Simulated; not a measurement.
# Atoms in Ag₂BrCl

Ag₂BrCl in the tetragonal space group P4/nmm, a = 3.953 Å and c = 11.054 Å. This is the relaxed structure, by PBEsol.

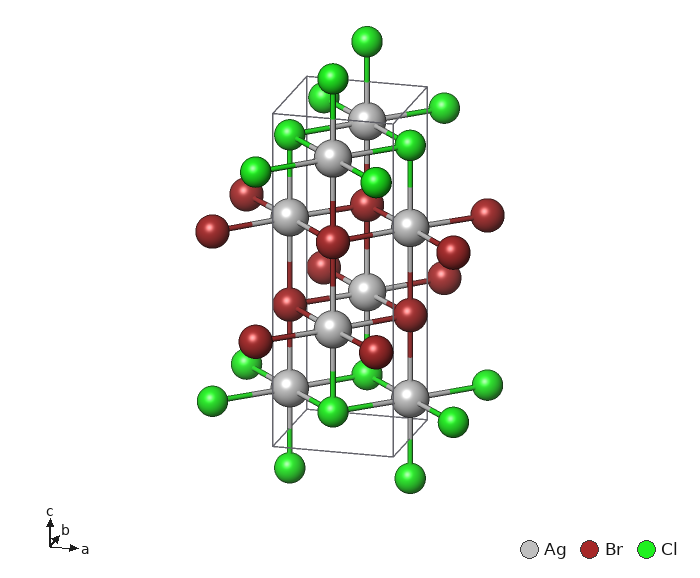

Thin lines mark the conventional cell. Atoms beyond the cell are drawn where they complete the neighbours of those inside.

Of the 4 Ag atoms in the cell, 2 have five Cl and one Br neighbours, one at 2.64 Å and five at 2.78–2.80 Å, at the corners of an octahedron. The other 2 have five Br and one Cl neighbours, five at 2.74–2.80 Å and one at 2.90 Å, at the corners of an octahedron. Each Br is bound to six Ag. Each Cl is bound to six Ag. Taken together, the bonds run through the whole crystal in three dimensions.

With 2 formula units in a cell of 172.7 Å³ the density is 6.37 g/cm³. The structure was constructed for the calculation and doesn't come from an experiment.

The run (cell relaxation, PBEsol, Ag2BrCl, 8 atoms, k-mesh 8×8×4, cutoff 420 eV) took 18 s on 8 threads of Intel Xeon Platinum 8259CL at 2.50GHz (Skylake/Cascade Lake), shared host.
